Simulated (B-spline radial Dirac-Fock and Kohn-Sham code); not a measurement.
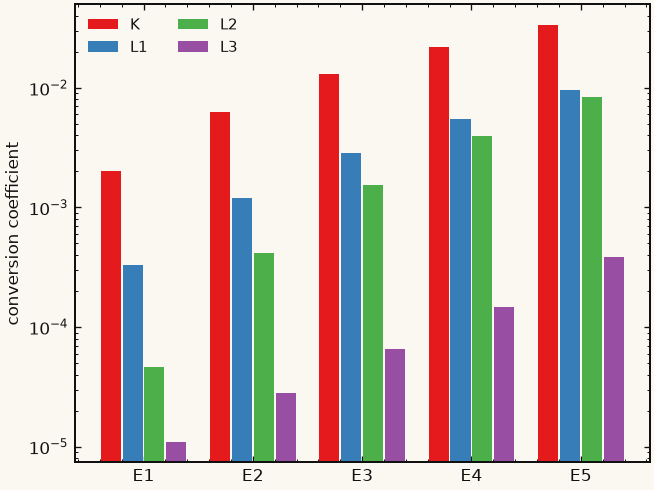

Fig. 1. Internal conversion coefficients by shell for electric multipoles at a transition energy of 1800 keV (K and L shells). System: seaborgium (Z = 106). Computed with a B-spline radial code: a Dirac–Hartree–Slater potential of the neutral atom, no hole, surface-current nucleus.

Describe what the figure shows.

The shells shown sum to 0.00239 (E1), 0.00791 (E2), 0.0174 (E3), 0.0314 (E4), 0.0519 (E5). The largest bar is K for E1, K for E2, K for E3, K for E4, K for E5.
